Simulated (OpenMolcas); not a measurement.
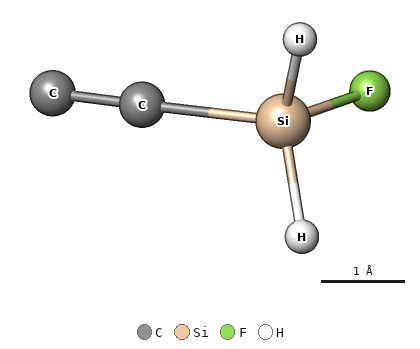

Figure 1. The structure (ball-and-stick view, seen at a tilt).

## Single-point calculation of C$_{2}$H$_{2}$FSi (part 1 of 3)

- system: C$_{2}$H$_{2}$FSi, multiplicity 4, SMILES [C]#C[SiH2]F
- method: ROMP2/jul-cc-pV(D+d)Z, ROHF, in an applied electric field (OpenMolcas 26.06)

The geometry is that of the parent species in another charge or spin state. The geometry comes from this level: GFN2-xTB.

**The program's output**
```
--- Start Module: gateway ---

                                              &GATEWAY

                       available to each process: 1.9 GB of memory, 1 thread

 Basis Set     1 Label: C.JUL-CC-PVDPDZ
 Basis set is read from library:.
 basistype.tbl is not found

 Basis Set     2 Label: SI.JUL-CC-PVDPDZ
 Basis set is read from library:.
 basistype.tbl is not found

 Basis Set     3 Label: F.JUL-CC-PVDPDZ
 Basis set is read from library:.
 basistype.tbl is not found

 Basis Set     4 Label: H.JUL-CC-PVDPDZ
 Basis set is read from library:.
 basistype.tbl is not found

++    Symmetry information:
      ---------------------

                    Character Table for C1

                             E
                    a        1  x, y, xy, Rz, z, xz, Ry, yz, Rx, I
--

++    Basis set information:
      ----------------------

      Basis set label: C.JUL-CC-PVDPDZ.........

      Electronic valence basis set:
      ------------------
      Associated Effective Charge   6.000000 au
      Associated Actual Charge      6.000000 au
      Nuclear Model: Point charge

      Shell  nPrim  nBasis  Cartesian Spherical Contaminant
         s      10       4        X
         p       5       3        X
         d       2       2                 X

      Basis set label: SI.JUL-CC-PVDPDZ.........

      Electronic valence basis set:
      ------------------
      Associated Effective Charge  14.000000 au
      Associated Actual Charge     14.000000 au
      Nuclear Model: Point charge

      Shell  nPrim  nBasis  Cartesian Spherical Contaminant
         s      13       5        X
         p       9       4        X
         d       3       3                 X

      Basis set label: F.JUL-CC-PVDPDZ.........

      Electronic valence basis set:
      ------------------
      Associated Effective Charge   9.000000 au
      Associated Actual Charge      9.000000 au
      Nuclear Model: Point charge

      Shell  nPrim  nBasis  Cartesian Spherical Contaminant
         s      10       4        X
         p       5       3        X
         d       2       2                 X

      Basis set label: H.JUL-CC-PVDPDZ.........

      Electronic valence basis set:
      ------------------
      Associated Effective Charge   1.000000 au
      Associated Actual Charge      1.000000 au
      Nuclear Model: Point charge

      Shell  nPrim  nBasis  Cartesian Spherical Contaminant
         s       4       2        X
         p       1       1        X
--

++    Molecular structure info:
      -------------------------

                    ************************************************
                    **** Cartesian Coordinates / bohr, angstrom ****
                    ************************************************

     Center  Label                x              y              z                     x              y              z
        1      C1               1.440425      -3.900678       2.166873              0.762240      -2.064150       1.146660
        2      C2               0.828154      -1.967337       1.158213              0.438240      -1.041070       0.612900
        3      SI3             -0.213823       0.987533      -0.448697             -0.113150       0.522580      -0.237440
        4      F4              -2.778219       0.370519      -1.949101             -1.470170       0.196070      -1.031420
        5      H5               1.624957       1.658669      -2.376104              0.859890       0.877730      -1.257380
        6      H6              -0.901494       2.851294       1.448796             -0.477050       1.508840       0.766670

                    ***************************************
                    *    InterNuclear Distances / bohr    *
                    ***************************************

               1 C1            2 C2            3 SI3           4 F4            5 H5            6 H6
    1 C1       0.000000
    2 C2       2.264968        0.000000
    3 SI3      5.785529        3.521240        0.000000
    4 F4       7.278827        5.303479        3.034477        0.000000
    5 H5       7.181855        5.125838        2.747077        4.607561        0.000000
    6 H6       7.182573        5.127897        2.747176        4.606740        4.736578        0.000000

                    *******************************************
                    *    InterNuclear Distances / angstrom    *
                    *******************************************

               1 C1            2 C2            3 SI3           4 F4            5 H5            6 H6
    1 C1       0.000000
    2 C2       1.198569        0.000000
    3 SI3      3.061570        1.863360        0.000000
    4 F4       3.851789        2.806480        1.605776        0.000000
    5 H5       3.800474        2.712477        1.453690        2.438216        0.000000
    6 H6       3.800854        2.713566        1.453743        2.437782        2.506489        0.000000

                    **************************************
                    *    Valence Bond Angles / degree    *
                    **************************************
                          Atom centers                 Phi
                      5 H5       3 SI3      6 H6       119.11
--

            Nuclear Potential Energy            131.71403028 au

--- Stop Module: gateway /rc=_RC_ALL_IS_WELL_ ---

--- Start Module: seward ---

                                              &SEWARD

                       available to each process: 1.9 GB of memory, 1 thread

               SEWARD will generate:
                  Multipole Moment integrals up to order  2
                  Kinetic Energy integrals
                  Nuclear Attraction integrals (point charge)
                  One-Electron Hamiltonian integrals
                  Velocity integrals
                  Orbital angular momentum around ( -0.4221  -0.4275  -0.1454 )
                  Velocity quadrupole around ( -0.4221  -0.4275  -0.1454 )
                  RI decomposed two-electron repulsion integrals stored Cholesky style
                   - aCD auxiliary basis
                   - CD Threshold:   1.00E-04

                   Integrals are discarded if absolute value <: 1.00E-14
                   Integral cutoff threshold is set to       <: 1.00E-16

            Nuclear Potential Energy            131.71403028 au

      Basis set specifications :
      Symmetry species         a
      Basis functions          111

--- Stop Module: seward /rc=_RC_ALL_IS_WELL_ ---

--- Start Module: ffpt ---

                                               &FFPT

                       available to each process: 1.9 GB of memory, 1 thread

      Header of the ONEINT file:
      --------------------------

      Cartesian coordinates in angstrom:
      -----------------------------------------------------
      No.  Label        X            Y            Z
      -----------------------------------------------------
       1   C1         0.76224000  -2.06415000   1.14666000
       2   C2         0.43824000  -1.04107000   0.61290000
       3   SI3       -0.11315000   0.52258000  -0.23744000
       4   F4        -1.47017000   0.19607000  -1.03142000
       5   H5         0.85989000   0.87773000  -1.25738000
       6   H6        -0.47705000   1.50884000   0.76667000
      -----------------------------------------------------
      Nuclear repulsion energy =  131.71403028

      The following tasks will be executed:
      -------------------------------------

      FFPT    DIPO    COMP    COMP0   X= -0.005000

--- Stop Module: ffpt /rc=_RC_ALL_IS_WELL_ ---

--- Start Module: scf ---

                                                &SCF

                       available to each process: 1.9 GB of memory, 1 thread

++    Input section:
      --------------

      Header of the integral files:

      Cartesian coordinates in angstrom:
      -----------------------------------------------------
      No.  Label        X            Y            Z
      -----------------------------------------------------
       1   C1         0.76224000  -2.06415000   1.14666000
       2   C2         0.43824000  -1.04107000   0.61290000
       3   SI3       -0.11315000   0.52258000  -0.23744000
       4   F4        -1.47017000   0.19607000  -1.03142000
       5   H5         0.85989000   0.87773000  -1.25738000
       6   H6        -0.47705000   1.50884000   0.76667000
      -----------------------------------------------------
      Nuclear repulsion energy =  131.70424881
--

++    Orbital specifications:
      -----------------------

      Symmetry species               1
                                     a
      Frozen orbitals                0
      Start temperature = 0.500
      End temperature   = 0.010
      Temperature Factor= 0.460
      Deleted orbitals               0
      Total number of orbitals     111
      Number of basis functions    111
--

      Molecular charge                           0.000

++    Optimization specifications:
      ----------------------------

      SCF Algorithm: LK-RI/DF USCF
      LK screening threshold:                     4.50E-02
      Local-Exchange (LK) algorithm.
       - the density matrix is decomposed
      The actual AO density is used
      Number of density matrices in core                 5
      Maximum number of NDDO SCF iterations            400
      Maximum number of HF SCF iterations              400
      Threshold for SCF energy change             1.00E-09
      Threshold for density matrix                1.00E-04
      Threshold for Fock matrix                   1.50E-04
      Threshold for linear dependence             1.00E-09
      Threshold at which DIIS is turned on        1.50E-01
      Maximum depth in the DIIS procedure                5
      Maximum depth in the BFGS Hessian update          30
      Threshold at which QNR/C2DIIS is turned on  7.50E-02
      Threshold for Norm(delta) (QNR/C2DIIS)      1.00E-03
      All orbitals punched on: UHFORB
--

      Input vectors read from INPORB
      Orbital file label: *Guess orbitals

++ Convergence information
                               UHF SCF        iterations: Energy and convergence statistics

Iter     Tot. SCF        One-elec.       Two-elec.     Energy      Max Dij or  Max Fij      DNorm      TNorm      AccCon     Time
         Energy          Energy          Energy        Change      Delta Norm                                                in Sec.
   1  -458.785976857  -895.479383789   304.989158122   0.00E+00    3.26E-01*   6.46E-01*    1.31E+01   1.60E+02   None         1.
   2  -456.611078885  -884.024684779   295.709357084   2.17E+00*   1.04E-01*   2.79E-01*    6.36E+02   1.56E+02   EDIIS        1.
   3  -463.893789662  -904.589529832   308.991491361  -7.28E+00*   1.48E-01*   1.74E-01*    5.95E+01   1.61E+02   EDIIS        0.
   4  -464.473822455  -900.481187162   304.303115898  -5.80E-01*   4.68E-01*   2.34E-01*    3.41E+01   1.60E+02   EDIIS        0.
   5  -464.418794417  -905.740038633   309.616995406   5.50E-02*   1.08E-01*   1.83E-01*    8.64E+00   1.61E+02   EDIIS        0.
   6  -464.923516584  -904.608273122   307.980507728  -5.05E-01*   1.95E-01*   6.56E-02*    8.45E+00   1.61E+02   EDIIS        0.
   7  -465.056585969  -904.158147310   307.397312532  -1.33E-01*   8.34E-02*   4.25E-02*    8.43E+00   1.61E+02   EDIIS        0.
   8  -465.065714793  -904.748913619   307.978950017  -9.13E-03*   5.70E-02*   1.18E-02*    8.43E+00   1.61E+02   EDIIS        0.

       Fermi aufbau procedure completed!
      nOcc(alpha)=   20
      nOcc(beta) =   17

   9  -465.068636555  -904.501726153   307.728840788  -2.92E-03*   3.37E-02*   8.82E-03*    8.38E+00   1.61E+02   c2DIIS       0.
  10  -465.069858472  -904.684353377   307.910246095  -1.22E-03*   5.03E-02*   4.42E-03*    8.36E+00   1.61E+02   QNRc2DIIS    0.
  11  -465.070485562  -904.593746832   307.819012460  -6.27E-04*   1.15E-01*   3.39E-03*    8.35E+00   1.61E+02   QNRc2DIIS    0.
  12  -465.071279995  -904.611487962   307.835959157  -7.94E-04*   5.01E-02*   2.12E-03*    8.34E+00   1.61E+02   QNRc2DIIS    0.
  13  -465.071462278  -904.643382759   307.867671672  -1.82E-04*   6.81E-02*   1.98E-03*    8.34E+00   1.61E+02   QNRc2DIIS    0.
  14  -465.071655581  -904.644453465   307.868549075  -1.93E-04*   1.29E-02*   7.72E-04*    8.35E+00   1.61E+02   QNRc2DIIS    0.
  15  -465.071669647  -904.655672944   307.879754487  -1.41E-05*   7.72E-03*   3.76E-04*    8.35E+00   1.61E+02   QNRc2DIIS    0.
  16  -465.071675282  -904.650115945   307.874191853  -5.64E-06*   2.26E-03*   8.05E-05     8.35E+00   1.61E+02   QNRc2DIIS    0.
  17  -465.071675705  -904.651406609   307.875482095  -4.22E-07*   8.50E-04    3.85E-05     8.35E+00   1.61E+02   QNRc2DIIS    0.
  18  -465.071675795  -904.651942264   307.876017660  -9.00E-08*   6.89E-04    3.37E-05     8.35E+00   1.61E+02   QNRc2DIIS    0.
  19  -465.071675832  -904.652054265   307.876129623  -3.73E-08*   7.22E-04    3.50E-05     8.35E+00   1.61E+02   QNRc2DIIS    0.
  20  -465.071675853  -904.652114328   307.876189665  -2.05E-08*   5.30E-04    3.61E-05     8.35E+00   1.61E+02   QNRc2DIIS    0.
  21  -465.071675864  -904.652140456   307.876215782  -1.16E-08*   5.23E-04    3.68E-05     8.35E+00   1.61E+02   QNRc2DIIS    0.
  22  -465.071675854  -904.652214675   307.876290012   1.05E-08*   7.10E-04    4.02E-05     8.35E+00   1.61E+02   QNRc2DIIS    0.
  23  -465.071675933  -904.652038636   307.876113893  -7.94E-08*   1.53E-02*   3.70E-05     8.35E+00   1.61E+02   QNRc2DIIS    0.
  24  -465.071676546  -904.651657079   307.875731723  -6.13E-07*   1.47E-02*   4.10E-05     8.35E+00   1.61E+02   QNRc2DIIS    0.
  25  -465.071676851  -904.651664645   307.875738984  -3.05E-07*   1.17E-02*   5.32E-05     8.35E+00   1.61E+02   QNRc2DIIS    0.
  26  -465.071677117  -904.652029225   307.876103299  -2.66E-07*   1.79E-03*   2.92E-05     8.35E+00   1.61E+02   QNRc2DIIS    0.
  27  -465.071677143  -904.651995090   307.876069138  -2.59E-08*   1.85E-03*   2.49E-05     8.35E+00   1.61E+02   QNRc2DIIS    0.
  28  -465.071677177  -904.651853762   307.875927775  -3.43E-08*   2.20E-04    9.06E-06     8.35E+00   1.61E+02   QNRc2DIIS    0.
  29  -465.071677181  -904.651872719   307.875946729  -3.81E-09*   2.91E-04    6.70E-06     8.35E+00   1.61E+02   QNRc2DIIS    0.
  30  -465.071677184  -904.651909687   307.875983693  -3.29E-09*   4.58E-05    2.07E-06     8.35E+00   1.61E+02   QNRc2DIIS    0.
  31  -465.071677184  -904.651908219   307.875982225  -1.84E-10    4.68E-05    1.49E-06     8.35E+00   1.61E+02   QNRc2DIIS    0.

       Convergence after  31 Iterations
--

 *****************************************************************************************************************************
 *                                             SCF/KS-DFT Program, Final results                                             *
 *                                                       Final Results                                                       *
 *****************************************************************************************************************************

::    Total SCF energy                               -465.0716771844
      One-electron energy                            -904.6519082187
      Two-electron energy                             307.8759822247
      Nuclear repulsion energy                        131.7042488096
      Kinetic energy (interpolated)                   465.4721417324
      Virial theorem                                    0.9991396595
      Total spin, S(S+1)                                3.8582024662
      Total spin, S                                     1.5268701158
      Max non-diagonal density matrix element           0.0000221815
      Max non-diagonal Fock matrix element              0.0000042156

      All orbitals with orbital energies smaller than  E(LUMO)+0.5 are printed

++    Molecular orbitals:
      -------------------

      Title: UHF orbitals (alpha)
```

Cost: the OpenMolcas run behind this (6 atoms in its input) needed 14 s of wall time on one thread of Intel Xeon 6975P-C (Granite Rapids). The command was `pymolcas calc.input > calc.log`. The host was shared with other jobs.
